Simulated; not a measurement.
# What a defect does to tunnelling through Ag/AlN/Ag, part 4 of 6

Aim: how do point defects in the barrier change the conductance of Ag/AlN/Ag? Both electrodes are Ag fcc(001) sqrt2 x sqrt2; the barrier is AlN rock salt(001) sqrt2 x sqrt2 (non-polar). In the first transport cell, after relaxation, the nearest pair of electrode and barrier is Ag–N at 2.57 Å, along the normal, at the lower face and Ag–N at 2.57 Å, along the normal, at the upper one. The defect repeats every 4.2 Å in its plane, so the defects form a dense ordered sheet. All share a net of side 4.15 Å, which strains the lower electrode by +0.0 % and the barrier by +2.0 %, against typed lattice constants near PBE's. The first steps treat the bulk electrodes alone.

PBE DFT, plane waves, PAW files (the session's first sound run).

So far, transmission at the Fermi level (a spin, zone mean): step 4 (the open system: T(E), 48 atoms, inserted clean, spin none) 0.00377; step 5 (conductance on a fine mesh, 48 atoms, inserted clean, spin none) 0.00429. Also channels of the lower lead: step 4 1.83; step 5 1.86.

### 6. Relaxation, 31 atoms, spin none, start network

This step: PBE DFT, plane waves, PAW files.

System of this step: Ag/AlN/Ag with N vacancy in the middle. The cell holds 31 atoms: 16 Ag, 7 N and 8 Al. Cell: a = 4.150 Å, b = 4.150 Å, c = 38.891 Å, α = 90.0°, β = 90.0°, γ = 90.0°. Vacuum lies along c.

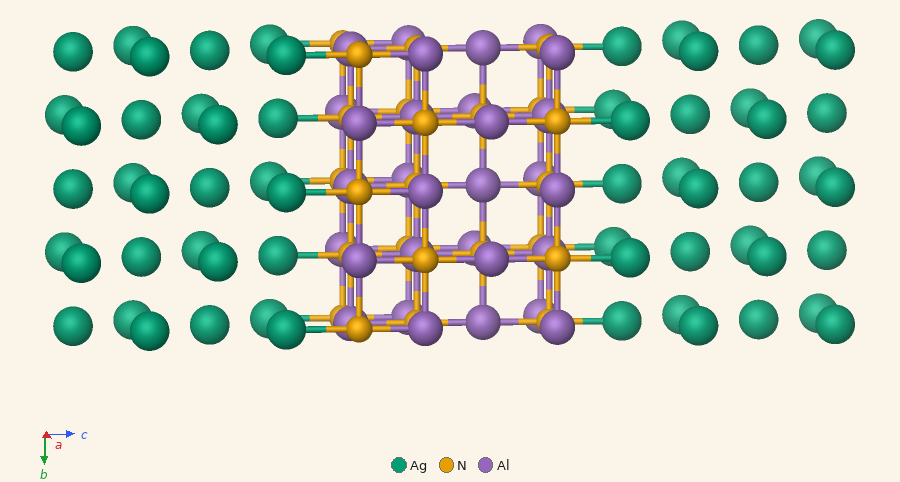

The cell of this step (silver teal, nitrogen orange, aluminium purple). 1×2×1 cells are drawn. Some periodic images of atoms are drawn too.

The lattice around the defect needs a relaxation of its own. A short slab in vacuum serves: only the barrier and the layers next to it are taken over, and later cells can add or drop layers in the barrier's middle. The dipole correction removes the field that unlike faces would set up across the vacuum.

File input.yaml:

```yaml
crystal:
  lattice:
    - [4.15, 0.0, 0.0]
    - [0.0, 4.15, 0.0]
    - [0.0, 0.0, 38.891]
  atoms:
    - { symbol: Ag, position: [0.5, 0.0, 0.205703119] }
    - { symbol: Ag, position: [0.0, 0.5, 0.205703119] }
    - { symbol: Ag, position: [0.0, 0.0, 0.2590573655] }
    - { symbol: Ag, position: [0.5, 0.5, 0.2590573655] }
    - { symbol: Ag, position: [0.5, 0.0, 0.3124116119] }
    - { symbol: Ag, position: [0.0, 0.5, 0.3124116119] }
    - { symbol: Ag, position: [0.0, 0.0, 0.3657658584] }
    - { symbol: Ag, position: [0.5, 0.5, 0.3657658584] }
    - { symbol: "N", position: [0.0, 0.0, 0.422591345] }
    - { symbol: "N", position: [0.5, 0.5, 0.422591345] }
    - { symbol: Al, position: [0.5, 0.0, 0.422591345] }
    - { symbol: Al, position: [0.0, 0.5, 0.422591345] }
    - { symbol: "N", position: [0.5, 0.0, 0.474197115] }
    - { symbol: "N", position: [0.0, 0.5, 0.474197115] }
    - { symbol: Al, position: [0.0, 0.0, 0.474197115] }
    - { symbol: Al, position: [0.5, 0.5, 0.474197115] }
    - { symbol: "N", position: [0.5, 0.5, 0.525802885] }
    - { symbol: Al, position: [0.5, 0.0, 0.525802885] }
    - { symbol: Al, position: [0.0, 0.5, 0.525802885] }
    - { symbol: "N", position: [0.5, 0.0, 0.577408655] }
    - { symbol: "N", position: [0.0, 0.5, 0.577408655] }
    - { symbol: Al, position: [0.0, 0.0, 0.577408655] }
    - { symbol: Al, position: [0.5, 0.5, 0.577408655] }
    - { symbol: Ag, position: [0.5, 0.0, 0.6342341416] }
    - { symbol: Ag, position: [0.0, 0.5, 0.6342341416] }
    - { symbol: Ag, position: [0.0, 0.0, 0.6875883881] }
    - { symbol: Ag, position: [0.5, 0.5, 0.6875883881] }
    - { symbol: Ag, position: [0.5, 0.0, 0.7409426345] }
    - { symbol: Ag, position: [0.0, 0.5, 0.7409426345] }
    - { symbol: Ag, position: [0.0, 0.0, 0.794296881] }
    - { symbol: Ag, position: [0.5, 0.5, 0.794296881] }
kpoints:
  mp_grid: { grid: [6, 6, 1] }
scf:
  occupations: { method: fermi_dirac, width: 0.1 }
  max_iter: 150
hamiltonian:
  xc: pbe
efield:
  axis: 3
  dipole_correction: true
relax:
  f_tol: 0.04
  max_steps: 60
output:
  forces: true
```

The run is started by

```
$ dft run input.yaml --threads 8 --pin off --max-ram 40960MiB --backend cuda --events-out ev --progress --plain --runs-dir out
```

Numbers of over 12 decimals in the logs are rounded to 6 here.

The log of the run:

```text
[...]
Crystal: 31 atoms, lattice volume = 669.800 Å³
Basis set: ecut = 420 eV, 13025 PW (Γ), exchange–correlation on 60×60×540 points (8 copies of the dense FFT grid, shifted against one another)
Bands: 218, of which v1, the nominal top of the filled ones, is band 182 counted from 1 (181 counted from 0)
Symmetry: 8 space group operations
[...]
k-points: 10 of 36
[...]
SCF iter   1: F=—  HF=-128445.277382 eV  |F-HF|=—  |Δ(HF+E_count)|=         —  Δρ=5.69e-3  dr2=8.12e0  ethr=1.77e-3  p=0.002 e·Å  D=5.55e-4 V/Å  ΔV_dip=-0.02 eV  dr2_dipole=5.28e-2  V_vac-E_F(+/−)=3.98/4.00 eV  ⟨swp⟩=8.2  Hψ=9091  notcnv=0  defer=106
[...]
SCF iter   2: F=—  HF=-128445.266440 eV  |F-HF|=—  |Δ(HF+E_count)|=   1.09e-2  Δρ=7.61e-3  dr2=8.45e0  ethr=1.77e-3  p=0.006 e·Å  D=1.52e-3 V/Å  ΔV_dip=-0.06 eV  dr2_dipole=1.62e-1  V_vac-E_F(+/−)=4.28/4.34 eV  ⟨swp⟩=2.8  Hψ=3012  notcnv=0  defer=177
[...]
SCF iter   7: F=-128444.981799 eV  HF=-128444.981822 eV  |F-HF|=2.36e-5  |Δ(HF+E_count)|=   3.89e-6  Δρ=3.12e-5  dr2=2.78e-5  ethr=1.10e-8  p=0.001 e·Å  D=2.83e-4 V/Å  ΔV_dip=-0.01 eV  dr2_dipole=7.05e-8  V_vac-E_F(+/−)=4.19/4.20 eV  ⟨swp⟩=3.0  Hψ=8399  notcnv=0
SCF 1 converged in 7 iterations: F = -128444.981799 eV  dr2 = 2.78e-5
[...]
relax step   1: F+E_penalty+E_count = -128444.98179884 eV  Δ(F+E_penalty+E_count) = +0.000e0 eV  max|allowed force component| = 2.455e0 eV/Å  Δτ_max = 0.0000 Å  (7 SCF iters, dr2 threshold 4.00e-5 eV, accepted)
[...]
SCF 2 converged in 6 iterations: F = -128445.873692 eV  dr2 = 5.63e-5
relax step   2: F+E_penalty+E_count = -128445.87369241 eV  Δ(F+E_penalty+E_count) = -8.919e-1 eV  max|allowed force component| = 1.499e0 eV/Å  Δτ_max = 0.1489 Å  (6 SCF iters, dr2 threshold 1.00e-4 eV, accepted)
[...]
SCF 3 converged in 7 iterations: F = -128446.314772 eV  dr2 = 2.08e-5
[...]
relax step   3: F+E_penalty+E_count = -128446.31477212 eV  Δ(F+E_penalty+E_count) = -4.411e-1 eV  max|allowed force component| = 4.823e-1 eV/Å  Δτ_max = 0.1940 Å  (7 SCF iters, dr2 threshold 1.00e-4 eV, accepted)
[...]
relax step   4: F+E_penalty+E_count = -128446.40628620 eV  Δ(F+E_penalty+E_count) = -9.151e-2 eV  max|allowed force component| = 1.781e-1 eV/Å  Δτ_max = 0.1959 Å  (8 SCF iters, dr2 threshold 2.41e-5 eV, accepted)
[...]
relax step   5: F+E_penalty+E_count = -128446.41912429 eV  Δ(F+E_penalty+E_count) = -1.284e-2 eV  max|allowed force component| = 7.239e-2 eV/Å  Δτ_max = 0.0628 Å  (8 SCF iters, dr2 threshold 3.28e-6 eV, accepted)
[...]
SCF 6 converged in 7 iterations: F = -128446.420203 eV  dr2 = 4.64e-8
relax step   6: F+E_penalty+E_count = -128446.42020272 eV  Δ(F+E_penalty+E_count) = -1.078e-3 eV  max|allowed force component| = 2.189e-2 eV/Å  Δτ_max = 0.0155 Å  (7 SCF iters, accepted)
SCF converged after 7 iterations
[...]
Fermi energy:    8.076862 eV
Dipole field:    D = -0.002526 V/Å  (p = -0.009352 e·Å, saw-weighted, corrected)
Work function:   Φ+ = 4.1982 eV   Φ− = 4.1001 eV
Levels:          The Fermi level and band energies are counted from a zero that moves with the ramp; work functions are not
[...]
--- Forces (eV/Å), atoms counted from 1 ---
  atom   1  Ag     0.00000000     0.00000000    -0.00046844
  atom   2  Ag    -0.00000000     0.00000000    -0.00046844
  atom   3  Ag    -0.00000000     0.00000000     0.00265510
  atom   4  Ag     0.00000000     0.00000000     0.00262933
  atom   5  Ag    -0.00000000     0.00000000    -0.00358408
  atom   6  Ag     0.00000000     0.00000000    -0.00358408
  atom   7  Ag     0.00000000     0.00000000     0.01047075
  atom   8  Ag     0.00000000     0.00000000     0.01040241
  atom   9  N     -0.00000000     0.00000000    -0.01530357
  atom  10  N      0.00000000     0.00000000     0.00096907
  atom  11  Al     0.00000000     0.00000000     0.01285141
  atom  12  Al     0.00000000     0.00000000     0.01285141
  atom  13  N     -0.00000000     0.00000000    -0.02188310
  atom  14  N      0.00000000     0.00000000    -0.02188310
  atom  15  Al    -0.00000000     0.00000000     0.02059466
  atom  16  Al     0.00000000     0.00000000    -0.00287014
  atom  17  N      0.00000000     0.00000000     0.00957616
  atom  18  Al     0.00000000     0.00000000     0.00775271
  atom  19  Al     0.00000000     0.00000000     0.00775271
  atom  20  N      0.00000000     0.00000000    -0.00847151
  atom  21  N      0.00000000     0.00000000    -0.00847151
  atom  22  Al    -0.00000000     0.00000000     0.01718875
  atom  23  Al    -0.00000000     0.00000000    -0.02128644
  atom  24  Ag     0.00000000     0.00000000    -0.00437776
  atom  25  Ag     0.00000000     0.00000000    -0.00437776
  atom  26  Ag    -0.00000000     0.00000000     0.00027212
  atom  27  Ag    -0.00000000     0.00000000     0.00364718
  atom  28  Ag     0.00000000     0.00000000    -0.00107049
  atom  29  Ag     0.00000000     0.00000000    -0.00107049
  atom  30  Ag     0.00000000     0.00000000    -0.00048126
  atom  31  Ag     0.00000000     0.00000000     0.00015504
  max |Σ_I F_I| component: 1.17e-4 eV/Å
--- Relaxed structure (6 steps of the walk, 6 accepted, 0 SCFs on fresh bases) ---
  F+E_penalty+E_count = -128446.42020272 eV   max|allowed force component| = 2.189e-2 eV/Å
  atoms:
    - { symbol: Ag, position: [0.5, 0.0, 0.196976] }
    - { symbol: Ag, position: [0, 0.5, 0.196976] }
    - { symbol: Ag, position: [0, 0.0, 0.249012] }
    - { symbol: Ag, position: [0.5, 0.5, 0.249025] }
    - { symbol: Ag, position: [0.5, 0.0, 0.302505] }
    - { symbol: Ag, position: [0, 0.5, 0.302505] }
    - { symbol: Ag, position: [0, 0.0, 0.354675] }
    - { symbol: Ag, position: [0.5, 0.5, 0.354728] }
    - { symbol: N, position: [0, 0.0, 0.422394] }
    - { symbol: N, position: [0.5, 0.5, 0.422176] }
    - { symbol: Al, position: [0.5, 0.0, 0.420543] }
    - { symbol: Al, position: [0, 0.5, 0.420543] }
    - { symbol: N, position: [0.5, 0.0, 0.474283] }
    - { symbol: N, position: [0, 0.5, 0.474283] }
    - { symbol: Al, position: [0, 0.0, 0.473147] }
    - { symbol: Al, position: [0.5, 0.5, 0.473136] }
    - { symbol: N, position: [0.5, 0.5, 0.524779] }
    - { symbol: Al, position: [0.5, 0.0, 0.525352] }
    - { symbol: Al, position: [0, 0.5, 0.525352] }
    - { symbol: N, position: [0.5, 0.0, 0.575359] }
    - { symbol: N, position: [0, 0.5, 0.575359] }
    - { symbol: Al, position: [0, 0.0, 0.586993] }
    - { symbol: Al, position: [0.5, 0.5, 0.577075] }
    - { symbol: Ag, position: [0.5, 0.0, 0.645112] }
    - { symbol: Ag, position: [0, 0.5, 0.645112] }
    - { symbol: Ag, position: [0, 0.0, 0.697975] }
    - { symbol: Ag, position: [0.5, 0.5, 0.698111] }
    - { symbol: Ag, position: [0.5, 0.0, 0.751544] }
    - { symbol: Ag, position: [0, 0.5, 0.751544] }
    - { symbol: Ag, position: [0, 0.0, 0.803756] }
    - { symbol: Ag, position: [0.5, 0.5, 0.803867] }
```

Wall time 4.8 s (1 × NVIDIA GB200 with 8 threads of Arm Neoverse V2, shared host); peak memory 1.3 GiB; 13 s of CPU time.

This run has no spin polarisation although its electron count is odd.

Step by step:

| step | energy less that of the first step (eV) | largest force component (eV/Å) |
| --- | --- | --- |
| 1 | 0.0000 | 2.4549 |
| 2 | -0.8919 | 1.4987 |
| 3 | -1.3330 | 0.4823 |
| 4 | -1.4245 | 0.1781 |
| 5 | -1.4373 | 0.0724 |
| 6 | -1.4384 | 0.0219 |

The run keeps the 8 symmetry operations that it works with, so distortions that break them were not tested.

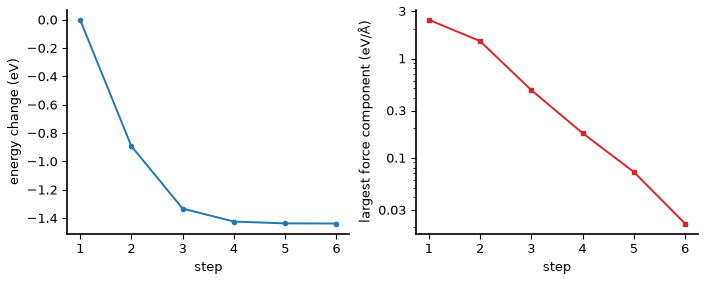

Energy and largest force along the relaxation.

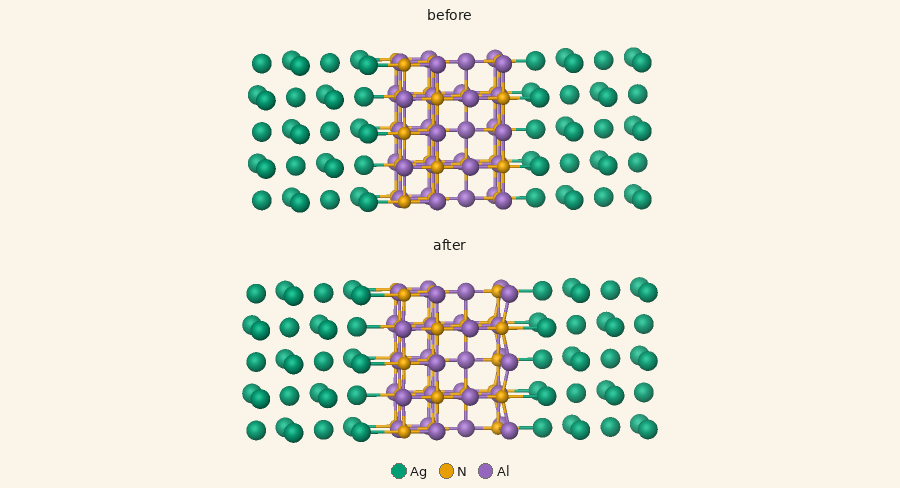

Before and after, at one scale.

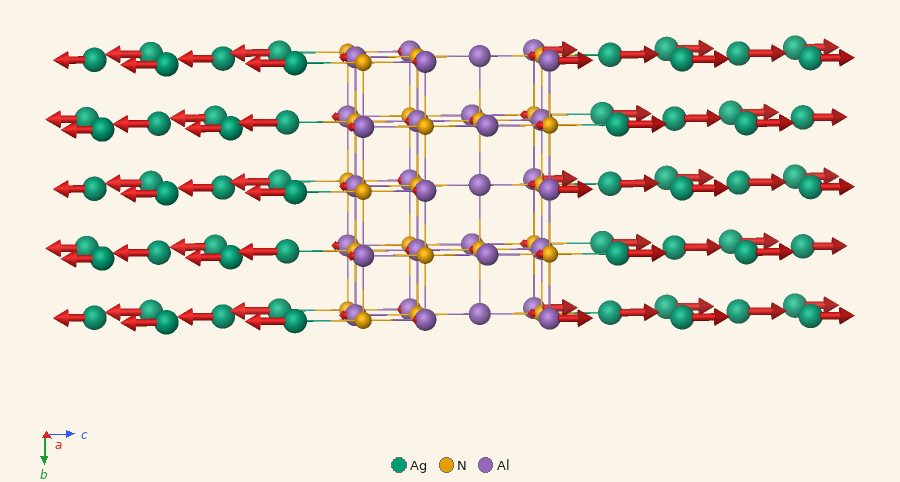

Displacements in the relaxation, exaggerated; the longest in the cell stands for 0.43 Å. 1×2×1 cells are drawn. Some periodic images of atoms are drawn too.

The atoms that moved most (Å):

```
atom     dx     dy      dz  length
 Ag7  0.000  0.000  -0.431   0.431
 Ag8  0.000  0.000  -0.429   0.429
Ag25  0.000  0.000   0.423   0.423
Ag24  0.000  0.000   0.423   0.423
Ag29  0.000  0.000   0.412   0.412
Ag28  0.000  0.000   0.412   0.412
Ag27  0.000  0.000   0.409   0.409
Ag26  0.000  0.000   0.404   0.404
```

Numbers from this step:

```
free energy               : -128446.4202 eV
Fermi energy              : 8.077 eV
work function, upper face : 4.198 eV
work function, lower face : 4.100 eV
dipole along the normal   : -0.009352 e·Å
dipole field              : -0.002526 V/Å
```

The largest force component on a free atom ends at 0.022 eV/Å. The work functions of the outer faces are 4.10 and 4.20 eV.

(Continued in part 5 of 6.)

[Logs are printed without paths, hosts, clocks, repeated set-up lines and the standing remarks that a program may print on its own settings, such as how far it seeks lower states.]

[Hosts, paths, dates, database ids (printed as entryN), source tags and the programs' standing remarks are cut or masked in the printed files.]
